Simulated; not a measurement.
# States layer by layer in WSi₂N₄ bilayer

The density of states of WSi₂N₄ bilayer, projected onto the atoms of each layer (PBE-D4, 18 × 18 k-points in the plane). Symbols along the top name the layers, the dashed line is the valence edge. The brightest or darkest 1 % of values share one colour.

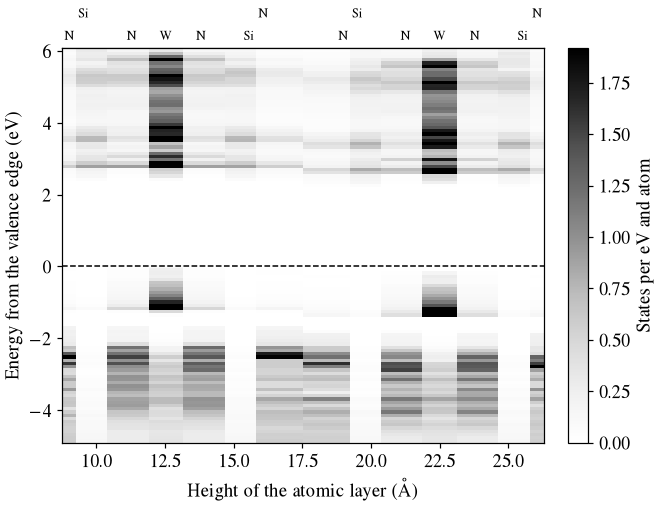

On this mesh of k-points the gap is 2.23 eV, and no layer has states in it. In the top 1 eV of the valence band the W layer at 12.5 Å has the most states per atom (0.70 per eV), in the lowest 1 eV of the conduction band the W layer at 22.5 Å (1.18). Spin–orbit coupling is left out. The sheet is a model: the run doesn't tell whether it can be made.

Unless a measurement is named, the values are calculated.

Measured cost: 41 s on 4 threads of Intel Xeon 6975P-C (Granite Rapids), shared host (SCF, bands and DOS, PBE-D4, Si2WN4, 14 atoms, k-mesh 18×18×1, cutoff 420 eV).
